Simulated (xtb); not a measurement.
**GFN2-xTB run of C2HCl2S− (SMILES [S-]C=C(Cl)Cl)**

What is the energy difference between two shapes of C2HCl2S− at GFN2-xTB? 

Program for the calculation: xtb 6.7.1.

3 further runs of the same task are left out: 3 set aside as unsound or not needed.

### Step 1. The molecule

The species is C2HCl2S− (6 atoms), meant as a singlet with charge -1. SMILES: `[S-]C=C(Cl)Cl`. The coordinates come from a GFN2-xTB relaxation.

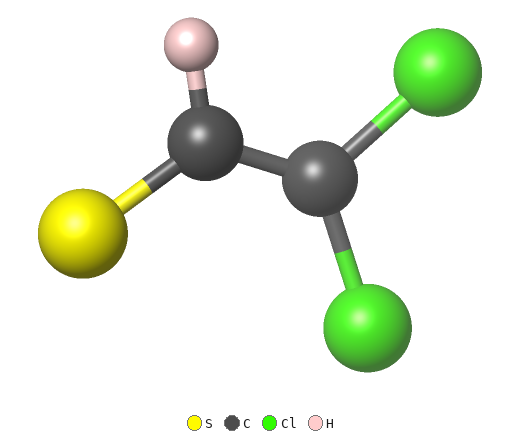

Viewed from a chosen angle; sulfur yellow, carbon dark grey, chlorine green, hydrogen pink.

### Step 2. Energy and forces at GFN2-xTB

.CHRG reads:

```
-1
```

.UHF reads:

```
0
```

struc.xyz reads:

```xyz
6

S     -0.285810    -1.799170     1.207100
C      0.175270    -0.267560     0.671950
C     -0.099620     0.286290    -0.520580
Cl    -1.001640    -0.461070    -1.791130
Cl     0.454740     1.897830    -0.926030
H      0.757050     0.343670     1.358690
```

Started as:

```console
$ xtb struc.xyz --grad --json --gfn2 -P 1 > struc.out
```

The program printed:

```text
* xtb version 6.7.1
[...]
          :  # basis functions                  39          :
[...]
          :  # electrons                        30          :
[...]
          :  Hamiltonian                  GFN2-xTB          :
[...]
          :  net charge                         -1          :
          :  unpaired electrons                  0          :
[...]
   *** convergence criteria satisfied after 16 iterations ***
[...]
         ::                     SUMMARY                     ::
         :::::::::::::::::::::::::::::::::::::::::::::::::::::
         :: total energy             -17.357247665815 Eh    ::
         :: gradient norm              0.000339854330 Eh/a0 ::
         :: HOMO-LUMO gap              2.765211611226 eV    ::
         ::.................................................::
         :: SCC energy               -17.448116616513 Eh    ::
         :: -> isotropic ES            0.109260144586 Eh    ::
         :: -> anisotropic ES         -0.002377062301 Eh    ::
         :: -> anisotropic XC          0.001376312617 Eh    ::
         :: -> dispersion             -0.006204424441 Eh    ::
         :: repulsion energy           0.090868950698 Eh    ::
         :: add. restraining           0.000000000000 Eh    ::
         :: total charge              -1.000000000000 e     ::
         :::::::::::::::::::::::::::::::::::::::::::::::::::::
[...]
        15        2.0000           -0.1621967              -4.4136 (HOMO)
        16                         -0.0605771              -1.6484 (LUMO)
[...]
     #   Z          covCN         q      C6AA      α(0)
     1  16 S        1.033    -0.652   169.124    21.995
     2   6 C        2.941     0.045    26.988     8.520
     3   6 C        2.815     0.099    25.795     8.322
     4  17 Cl       1.061    -0.220   106.123    15.761
     5  17 Cl       1.066    -0.270   107.765    15.882
     6   1 H        0.925    -0.002     3.098     2.752
[...]
     #   Z sym  total        # sym  WBO       # sym  WBO       # sym  WBO
 ---------------------------------------------------------------------------
     1  16 S    1.608 --     2 C    1.287     3 C    0.228
     2   6 C    3.978 --     3 C    1.640     1 S    1.287     6 H    0.955
     3   6 C    3.718 --     2 C    1.640     4 Cl   0.946     5 Cl   0.896
                             1 S    0.228
     4  17 Cl   1.080 --     3 C    0.946
     5  17 Cl   1.027 --     3 C    0.896
     6   1 H    1.000 --     2 C    0.955
 ---------------------------------------------------------------------------
[...]
molecular dipole:
                 x           y           z       tot (Debye)
 q only:        0.530       1.471      -0.317
   full:        0.609       1.679      -0.353       4.628
molecular quadrupole (traceless):
[...]
          | TOTAL ENERGY              -17.357247665815 Eh   |
          | GRADIENT NORM               0.000339854330 Eh/α |
          | HOMO-LUMO GAP               2.765211611226 eV   |
           -------------------------------------------------
[...]
```

Standard error:

```text
normal termination of xtb
```

Wall time 0.029 s (1 thread of Intel Xeon 6975P-C (Granite Rapids), shared host).

### Step 3. The distorted shape: the charge distribution at GFN2-xTB

mol.json reads:

```json
{
 "schema_name": "qcschema_molecule",
 "schema_version": 2,
 "symbols": [
  "S",
  "C",
  "C",
  "Cl",
  "Cl",
  "H"
 ],
 "geometry": [
  -0.52043624,
  -3.38796525,
  2.27550615,
  0.32034259,
  -0.50374051,
  1.27993796,
  -0.18699974,
  0.51429085,
  -0.98772772,
  -1.90374978,
  -0.88218841,
  -3.34963782,
  0.83476951,
  3.55871334,
  -1.743981,
  1.4128783,
  0.63605725,
  2.5692792
 ],
 "molecular_charge": -1,
 "molecular_multiplicity": 1
}
```

Started as:

```console
$ xtb mol.json --ceh --gfn 2 > mol.out
```

The program printed:

```text
* xtb version 6.7.1
[...]
          :  # basis functions                  39          :
[...]
          :  # electrons                        30          :
[...]
          :  Hamiltonian                  GFN2-xTB          :
[...]
          :  net charge                         -1          :
          :  unpaired electrons                  0          :
[...]
   *** convergence criteria satisfied after 16 iterations ***
[...]
         ::                     SUMMARY                     ::
         :::::::::::::::::::::::::::::::::::::::::::::::::::::
         :: total energy             -17.356957280487 Eh    ::
         :: gradient norm              0.013957516094 Eh/a0 ::
         :: HOMO-LUMO gap              2.793887427765 eV    ::
         ::.................................................::
         :: SCC energy               -17.451776912193 Eh    ::
         :: -> isotropic ES            0.109465947664 Eh    ::
         :: -> anisotropic ES         -0.002803483880 Eh    ::
         :: -> anisotropic XC          0.000955265822 Eh    ::
         :: -> dispersion             -0.006224234459 Eh    ::
         :: repulsion energy           0.094819631706 Eh    ::
         :: add. restraining           0.000000000000 Eh    ::
         :: total charge              -1.000000000000 e     ::
         :::::::::::::::::::::::::::::::::::::::::::::::::::::
[...]
        15        2.0000           -0.1619997              -4.4082 (HOMO)
        16                         -0.0593262              -1.6143 (LUMO)
[...]
     #   Z          covCN         q      C6AA      α(0)
     1  16 S        1.043    -0.654   169.214    22.000
     2   6 C        2.949     0.046    26.975     8.519
     3   6 C        2.825     0.100    25.775     8.319
     4  17 Cl       1.080    -0.217   106.027    15.753
     5  17 Cl       1.085    -0.272   107.851    15.888
     6   1 H        0.926    -0.003     3.105     2.756
[...]
     #   Z sym  total        # sym  WBO       # sym  WBO       # sym  WBO
 ---------------------------------------------------------------------------
     1  16 S    1.615 --     2 C    1.292     3 C    0.229
     2   6 C    3.979 --     3 C    1.633     1 S    1.292     6 H    0.957
     3   6 C    3.717 --     2 C    1.633     4 Cl   0.951     5 Cl   0.895
                             1 S    0.229
     4  17 Cl   1.088 --     3 C    0.951
     5  17 Cl   1.026 --     3 C    0.895
     6   1 H    1.000 --     2 C    0.957
 ---------------------------------------------------------------------------
[...]
molecular dipole:
                 x           y           z       tot (Debye)
 q only:        0.518       1.464      -0.333
   full:        0.601       1.682      -0.350       4.627
molecular quadrupole (traceless):
[...]
          | TOTAL ENERGY              -17.356957280487 Eh   |
          | GRADIENT NORM               0.013957516094 Eh/α |
          | HOMO-LUMO GAP               2.793887427765 eV   |
           -------------------------------------------------
[...]
```

Standard error:

```text
normal termination of xtb
```

Wall time 0.033 s (1 thread of Intel Xeon 6975P-C (Granite Rapids), shared host).

Atomic charges (e):

```
atom  Mulliken     Ceh
  S1    -0.654  -0.748
  C2    +0.046  -0.037
  C3    +0.100  -0.034
 Cl4    -0.217  -0.070
 Cl5    -0.272  -0.099
  H6    -0.003  -0.012
```

### Step 4. What came out

Level: GFN2-xTB.

| quantity | value |
| --- | --- |
| first shape: total energy | -17.35725 Eh |
| first shape: HOMO energy | -4.41 eV |
| first shape: LUMO energy | -1.65 eV |
| first shape: HOMO–LUMO gap | 2.77 eV |
| first shape: dispersion energy | -16.29 kJ/mol |
| first shape: largest force on an atom | 0.013 eV/Å |
| first shape: mean polarisability (D4 model) | 73.2 bohr³ |
| distorted shape: total energy | -17.35696 Eh |
| distorted shape: HOMO energy | -4.41 eV |
| distorted shape: LUMO energy | -1.61 eV |
| distorted shape: HOMO–LUMO gap | 2.79 eV |
| distorted shape: dispersion energy | -16.34 kJ/mol |
| distorted shape: mean polarisability (D4 model) | 73.2 bohr³ |
| energy change with the atoms displaced | 0.008 eV |

In words: With the atoms displaced the energy rises by 0.01 eV (0.2 kcal/mol). Mulliken charges (distorted shape) run from -0.65 on S1 to +0.10 on C3.
